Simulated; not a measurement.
C₂H₅B: single-point calculation

The run: single-point calculation of C₂H₅B. Method and program: SVWN5/def2-TZVP, RKS.

The geometry was optimised with B3LYP/def2-SVP.

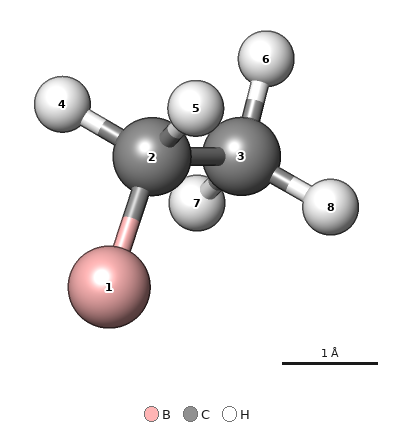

Fig. 1: The input geometry (ball-and-stick view, seen at a tilt; atoms are numbered from 1 in the order of the input).

The input:
```yaml
crystal:
  periodic: [false, false, false]
  atoms:
    - {symbol: B, position_ang: [-1.407684, 0.507674, -0.614698]}
    - {symbol: C, position_ang: [0.095189, 0.360266, -0.310102]}
    - {symbol: C, position_ang: [0.502063, -0.737137, 0.693257]}
    - {symbol: H, position_ang: [0.574018, 0.210018, -1.302542]}
    - {symbol: H, position_ang: [0.417936, 1.369191, 0.028556]}
    - {symbol: H, position_ang: [1.592857, -0.756911, 0.838362]}
    - {symbol: H, position_ang: [0.193007, -1.734037, 0.343203]}
    - {symbol: H, position_ang: [0.036614, -0.572364, 1.677163]}
basis:
  gaussian:
    orbitals: def2-TZVP
hamiltonian:
  xc: {name: SVWN5}
```

Run as:
```bash
dft run in.yaml --threads 1 --pin off --max-ram 3480MiB --events-out events.jsonl --progress --plain --runs-dir runs
```

Output:
```
Functional definition: SVWN5
  name "SVWN5"
  exchange = slater_x
  correlation = vwn5_c
749 factors; their error is unknown
mean field evaluation 1: about -2788.7723 eV, gradient 7.2e1 eV
mean field evaluation 2: about -2754.8631 eV, gradient 1.3e2 eV
mean field evaluation 4: about -2800.5192 eV, gradient 8.3e0 eV
mean field evaluation 8: about -2800.7762 eV, gradient 1.7e-1 eV
mean field evaluation 16: about -2800.7520 eV, gradient 2.9e-4 eV
mean field -2800.75201141 eV, -102.9257380013 hartree, gradient 2.0e-5 eV, S^2 0.000000; 0 other end points of the search recorded, 0 dependent functions left out
reference -2800.75204743 eV, -102.9257393252 hartree; 11, 11 occupied and 112, 112 virtual orbitals, 749 factors
Total energy: -2800.75204743 eV, -102.9257393252 hartree
```

Summary:

| quantity | value |
| --- | --- |
| outcome | converged |
| total energy | −102.925739 hartree |
| basis functions | 123 |
| SCF solution under orbital rotations | stable |
| hardware | 1 thread of Arm Neoverse V2, 24 GiB of memory available, shared host |
| wall time | 0.94 s |
| peak memory | 0.1 GiB |
